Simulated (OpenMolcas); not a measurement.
How basis sets differ on AlB2H5 (SMILES B[BH][AlH2])

AlB2H5 has 8 atoms, charge 0, and is taken as a singlet. SMILES: `B[BH][AlH2]`. Geometry: a GFN2-xTB relaxation, a rough one for these elements and not checked as a minimum.

Each level gives the HOMO–LUMO gap (eV). The values are calculated.

```tsv
level	kind	program	value (eV)	CPU time
HF/STO-3G	Hartree–Fock	OpenMolcas	13.83	1.9 s
HF/3-21G	Hartree–Fock	OpenMolcas	10.29	2.1 s
HF/def2-SVP	Hartree–Fock	OpenMolcas	10.40	4.5 s
HF/aug-cc-pVDZ	Hartree–Fock	OpenMolcas	10.09	13 s
HF/def2-TZVP	Hartree–Fock	OpenMolcas	10.29	28 s
HF/cc-pVTZ (RICD fitting)	Hartree–Fock	OpenMolcas	10.29	15 s
```

The values span 10.09 to 13.83 eV. A Hartree–Fock LUMO above zero doesn't converge with the basis: it sinks as sets grow more diffuse. Orbital gaps aren't excitation energies. CPU times are rough (shared hosts): they show what a rung costs within a factor of a few.

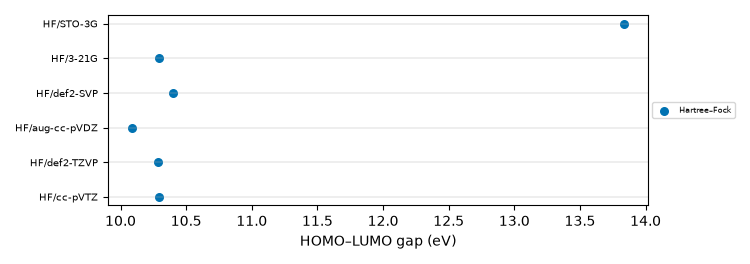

The values of the table, level by level.

Hardware used for the timed runs behind this: one thread of Arm Neoverse V1. The machines were shared with other jobs.
